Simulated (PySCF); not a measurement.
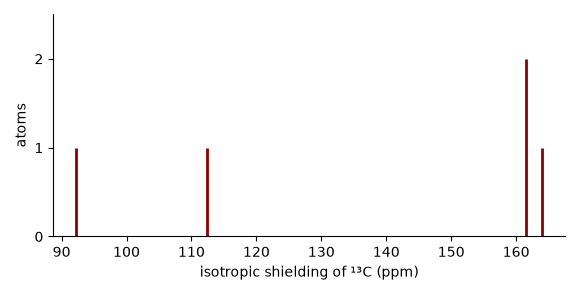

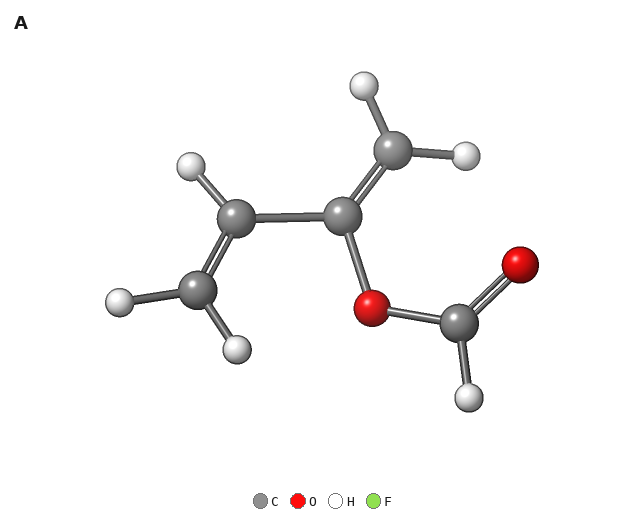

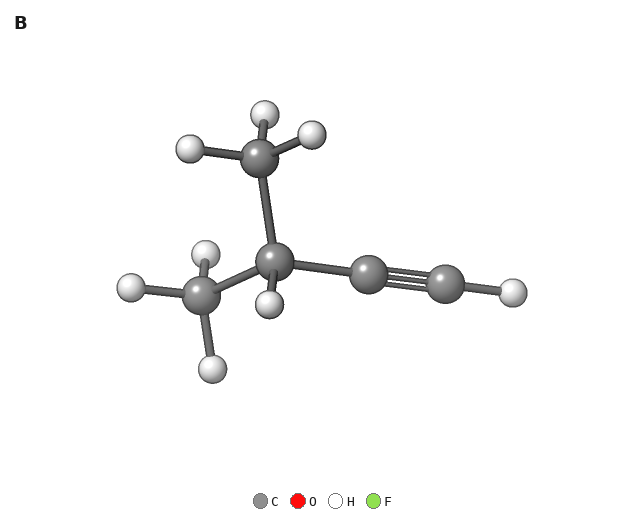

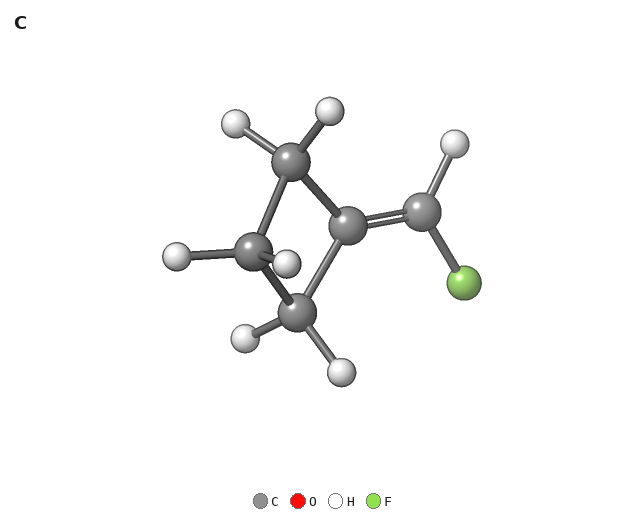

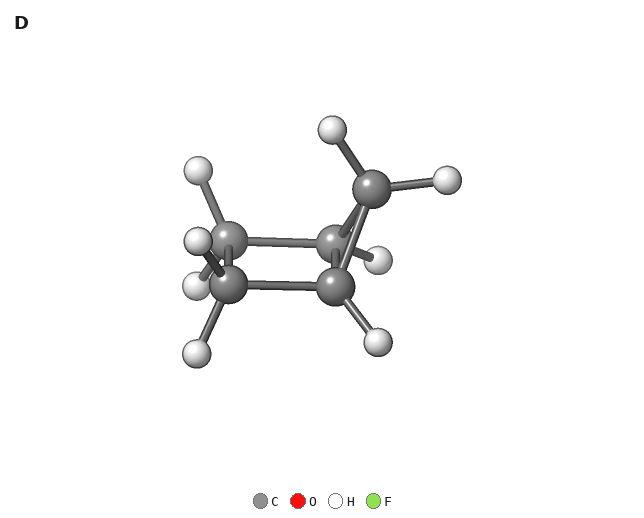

The sticks are computed shieldings of one of the molecules, for one fixed geometry (GFN2-xTB) with near-equal lines merged to their mean. Low shielding means a high chemical shift. Method: GIAO PBE0/pcSseg-1 NMR shielding, non-relativistic, gas phase (PySCF 2.14.0).

Question: Match the spectrum to a structure.

Answer: B, `C#CC(C)C`. Its 5 C atoms give lines at 92.3, 112.3, 161.5 (2 atoms), 163.9 ppm.

Cost: 4 timed runs behind this (PBE0/pcSseg-1 NMR shielding; inputs of 13 atoms) took 9.1 to 13 s of wall time each, on one thread (processor not recorded).
